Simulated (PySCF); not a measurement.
## Two runs on CH5Cl2Ga2N

System: CH5Cl2Ga2N, SMILES C=[N][GaH-]1[Cl+][GaH2-][Cl+]1.
Method of run 1: TDDFT PBE0/6-31G*, vertical, gas phase, core orbitals frozen in the response (PySCF 2.14.0).

The geometry comes from this level: PBE0-D3(BJ)/def2-SVP. Text and figures count atoms from 1; the logs count them from 0 in places.

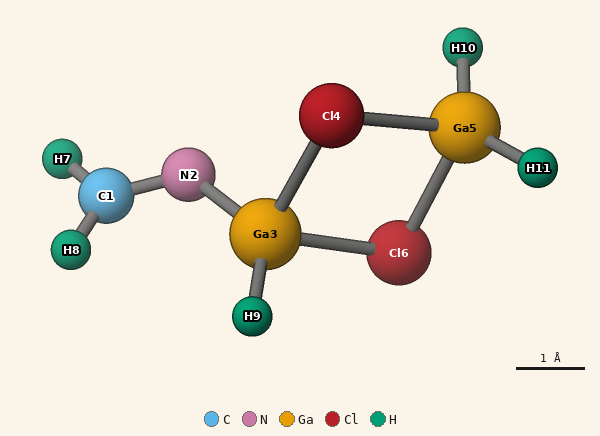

**Figure 1.** The input geometry (ball-and-stick view, seen at a tilt; atoms are numbered from 1 in the order of the input). Sticks mark near contacts.

### Input, run 1
```
{"job": {"kind": "uv", "xc": "PBE0", "basis": "6-31G*"}, "charge": 0, "multiplicity": 1}
C      2.773162    -0.355855     0.063870
N      1.536044    -0.557428    -0.091798
Ga     0.297663     0.837014    -0.057264
Cl    -1.297441     0.102685     1.501630
Ga    -2.747981    -0.542056    -0.276105
Cl    -1.163775     0.322276    -1.829520
H      3.482323    -1.208160     0.039851
H      3.258275     0.631717     0.234786
H      0.448083     2.381951     0.061084
H     -2.665647    -2.088140    -0.382431
H     -3.918310     0.480413    -0.250828
```

The first line tells a small driver script what to run in PySCF; the rest is the geometry in Å.

Hardware: 1 CPU thread, shared host.

### Output (run 1)
```
coarse grid: 50128 points
cycle   1  E = -4864.4479133154  dE = -5.960e-01  |g| = 7.838e-01  |ddm| = 3.398e+00
cycle   2  E = -4864.3204959163  dE =  1.274e-01  |g| = 1.169e+00  |ddm| = 1.762e+00
cycle   3  E = -4864.5406092626  dE = -2.201e-01  |g| = 1.775e-01  |ddm| = 1.136e+00
cycle   4  E = -4864.5473574516  dE = -6.748e-03  |g| = 3.610e-02  |ddm| = 1.715e-01
cycle   5  E = -4864.5476145088  dE = -2.571e-04  |g| = 7.264e-03  |ddm| = 3.613e-02
cycle   6  E = -4864.5476286476  dE = -1.414e-05  |g| = 2.200e-03  |ddm| = 1.093e-02
cycle   7  E = -4864.5476295781  dE = -9.305e-07  |g| = 5.016e-04  |ddm| = 2.242e-03
final grid: 99136 points
cycle   8  E = -4864.5475222876  dE = -6.276e-11  |g| = 6.851e-04  |ddm| = 1.289e-03
cycle   9  E = -4864.5475221751  dE =  1.125e-07  |g| = 1.046e-03  |ddm| = 1.379e-03
cycle  10  E = -4864.5475223548  dE = -1.797e-07  |g| = 1.661e-04  |ddm| = 9.161e-04
cycle  11  E = -4864.5475223608  dE = -6.026e-09  |g| = 1.735e-05  |ddm| = 1.380e-04
cycle  12  E = -4864.5475223609  dE = -5.275e-11  |g| = 2.802e-06  |ddm| = 1.531e-05
converged SCF energy = -4864.5475223609

Static polarisability (au): isotropic 89.788, principal 73.262 78.713 117.390

Singlet excitations
state   eV       nm        f      main configurations
  1   3.9510    313.8   0.00031   H->L 0.74, H->L+2 0.24
  2   5.2494    236.2   0.00030   H->L+2 0.62, H->L 0.25
  3   5.4876    225.9   0.00535   H->L+1 0.81, H->L+3 0.12
  4   5.9328    209.0   0.03133   H->L+3 0.83, H->L+1 0.10
  5   6.1605    201.3   0.08958   H->L+4 0.88
  6   6.4457    192.4   0.00012   H-1->L 0.93
  7   6.5673    188.8   0.00042   H->L+5 0.90, H->L+2 0.08
  8   7.0837    175.0   0.01282   H-1->L+1 0.94
  9   7.1260    174.0   0.00120   H-3->L 0.84, H-2->L 0.10
 10   7.2531    170.9   0.06542   H-2->L 0.54, H-4->L 0.28, H-3->L 0.08

Triplet excitations (Tamm-Dancoff, eV): 3.3919 5.0362 5.0442 5.2086
```

For run 2 the input was changed thus:
```diff
-"basis": "6-31G*"
+"basis": "def2-SVP"
```

What does this change do to the results?

The total energy of run 2 is 152.7 kcal/mol higher, which measures the change of settings and not a stability. The lowest excitation goes from 3.95 to 3.85 eV. The strongest computed line goes from 6.16 to 6.31 eV (the strongest in each run, whichever transition that is). The number of SCF iterations is the same. The basis functions go from 138 to 153.

### Output (run 2)
```
coarse grid: 50128 points
cycle   1  E = -4864.2072762463  dE = -6.736e-01  |g| = 7.628e-01  |ddm| = 3.448e+00
cycle   2  E = -4864.0827639778  dE =  1.245e-01  |g| = 1.121e+00  |ddm| = 1.638e+00
cycle   3  E = -4864.2967081845  dE = -2.139e-01  |g| = 1.848e-01  |ddm| = 1.089e+00
cycle   4  E = -4864.3040831453  dE = -7.375e-03  |g| = 3.496e-02  |ddm| = 1.740e-01
cycle   5  E = -4864.3043209641  dE = -2.378e-04  |g| = 6.753e-03  |ddm| = 3.282e-02
cycle   6  E = -4864.3043315262  dE = -1.056e-05  |g| = 2.366e-03  |ddm| = 9.679e-03
cycle   7  E = -4864.3043326531  dE = -1.127e-06  |g| = 4.392e-04  |ddm| = 2.347e-03
final grid: 99136 points
cycle   8  E = -4864.3042147257  dE = -1.586e-08  |g| = 5.753e-04  |ddm| = 1.238e-03
cycle   9  E = -4864.3042146261  dE =  9.964e-08  |g| = 9.202e-04  |ddm| = 1.123e-03
cycle  10  E = -4864.3042147755  dE = -1.494e-07  |g| = 1.431e-04  |ddm| = 7.780e-04
cycle  11  E = -4864.3042147798  dE = -4.309e-09  |g| = 1.366e-05  |ddm| = 1.170e-04
cycle  12  E = -4864.3042147798  dE = -3.365e-11  |g| = 2.826e-06  |ddm| = 1.388e-05
converged SCF energy = -4864.3042147798

Static polarisability (au): isotropic 88.691, principal 68.837 79.192 118.045

Singlet excitations
state   eV       nm        f      main configurations
  1   3.8515    321.9   0.00037   H->L 0.81, H->L+1 0.18
  2   5.3158    233.2   0.00015   H->L+1 0.74, H->L 0.19
  3   5.6909    217.9   0.00484   H->L+2 0.86, H->L+3 0.09
  4   6.1118    202.9   0.06077   H->L+3 0.84
  5   6.3133    196.4   0.07026   H->L+4 0.81
  6   6.4286    192.9   0.00017   H-1->L 0.92
  7   6.7806    182.9   0.00008   H->L+6 0.89
  8   7.0986    174.7   0.00107   H-2->L 0.67, H-3->L 0.25
  9   7.2227    171.7   0.00447   H->L+5 0.61, H-1->L+2 0.28
 10   7.2376    171.3   0.01869   H-1->L+2 0.54, H->L+5 0.30

Triplet excitations (Tamm-Dancoff, eV): 3.2571 5.0299 5.1127 5.3229
```

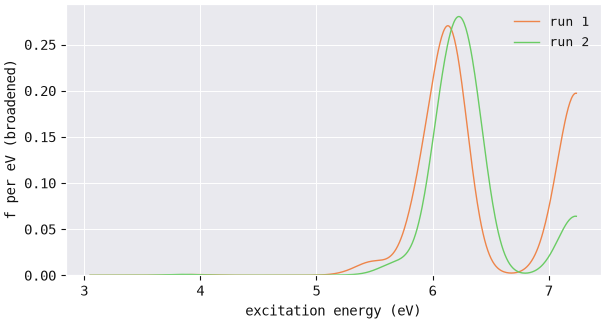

**Figure 2.** Absorption of the two runs from their computed states, each broadened by a Gaussian of 0.35 eV full width; the range ends where the shorter list of states ends.

### The two runs side by side

```csv
quantity,run 1,run 2
outcome,converged,converged
total energy (hartree),−4864.547522,−4864.304215
HOMO (eV),−6.75,−6.73
LUMO (eV),−1.07,−1.07
dipole moment (D),1.10,1.08
lowest excitation (eV),3.95,3.85
SCF iterations,12,12
strongest computed line (eV),6.16,6.31
basis functions,138,153
wall time (shared host),23 s,25 s
```

For both runs: Spin–orbit coupling is left out, which matters for the heavy atoms.
